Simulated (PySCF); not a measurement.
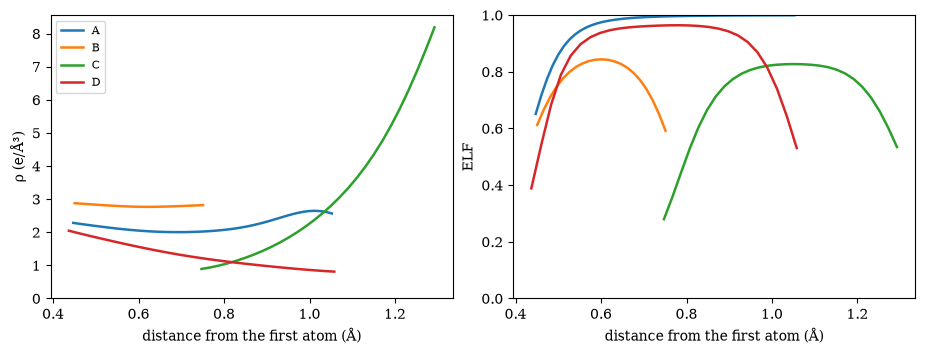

*C₅H₅FSi. Electron density and ELF along straight lines between neighbouring atoms. The curves leave out the atomic cores.*

Geometry: GFN2-xTB.

Computed with PySCF, PBE0/pcSseg-1, SCF density, gas phase, non-relativistic.

```xyz
12

C     3.0139    0.8097    1.6803
C     2.4281    0.3992    0.7150
Si    1.5333   -0.2509   -0.7660
F     1.9380    0.6893   -2.0158
C    -0.2787   -0.0838   -0.4949
C    -1.4657    0.0111   -0.3103
C    -2.8886    0.1288   -0.0952
H     3.5277    1.1760    2.5223
H     1.9585   -1.5923   -1.1423
H    -3.0852    0.4453    0.9291
H    -3.3714   -0.8332   -0.2677
H    -3.3085    0.8647   -0.7806
```

**Which curve belongs to which contact (C–C, C–H, C–Si and Si–F)? The first atom named is at distance zero.**

Curve A: C–H (1.05 Å): ρ is about 2.1 e/Å³ halfway; the ELF climbs to about 1 towards the hydrogen, as it does in any bond to H: a covalent bond by its length. Curve B: C–C (1.20 Å): ρ is about 2.8 e/Å³ halfway; the ELF peaks at about 0.85 between the atoms: a multiple bond. Curve C: Si–F (1.62 Å): ρ at the midpoint is about 1.1 e/Å³; the ELF peaks at about 0.85 in the valence shell of F, 0.6 Å from its nucleus, and is about 0.55 at the midpoint. Curve D: C–Si (1.84 Å): the density is about 0.96 e/Å³ at the midpoint; the ELF peaks at about 0.95 between the atoms; a shared electron pair.

The PBE0/pcSseg-1 NMR shielding run behind this (12 atoms in its input) took 38 s (wall time) on one thread of Arm Neoverse N1, with a peak memory of 0.7 GiB. The host was shared with other jobs.
